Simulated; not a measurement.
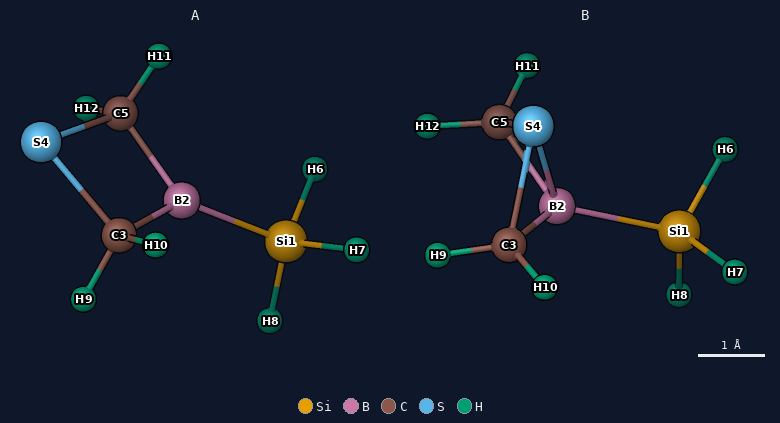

Two geometries of C2H7BSSi, drawn at one scale. One is the start of a relaxation, the other its converged end. Style: ball-and-stick. Shown at a tilt.

Method: RKS PBE0-D4/def2-SVP. Set-up: no spin polarisation; force threshold 0.015 eV/Å; at most 40 steps.

**Which one is relaxed?**

Structure B is the relaxed one. The run was meant to prepare an end point of a later path (torsion) calculation, from a guessed geometry; whether the relaxed structure still is that end point isn't judged here. S4 moves most after the best rigid fit: 1.58 Å. By element the largest moves are S 1.58 Å, H 1.19 Å, C 0.39 Å, B 0.25 Å, Si 0.23 Å. Among the contacts that change: B2–S4 2.668 → 1.974 Å, Si1–H8 1.410 → 1.501 Å, Si1–B2 1.918 → 2.005 Å, C3–H10 1.151 → 1.097 Å. Among the angles between lasting bonds that change: B2–C3–S4 101.7° → 69.7°, B2–C5–S4 99.5° → 69.7°, C3–B2–C5 86.7° → 100.8°. Among other motions, torsion angles change about C3–S4 by about 40°, S4–C5 by about 40°, Si1–B2 by about 30°. After 25 accepted moves (27 points after the start) the energy has fallen by 139.1 kJ/mol. Largest force component: 3.2 eV/Å at the start, 0.011 eV/Å at the end. The line search rejected the trial steps at points 4, 18 of the run, counted from 0. The forces were under the threshold at step 6 (counted from 0), but the run went on from there.

The PBE0-D4/def2-SVP relaxation behind this (12 atoms in its input) needed 1.7 min of wall time on 2 threads of Arm Neoverse V1, with a peak memory of 0.26 GiB. The command was `dft run input.yaml --threads 2 --pin off --max-ram 3072MiB --backend cpu --events-out ev --progress --plain --runs-dir out`. The host was shared with other jobs. The program was a development build.
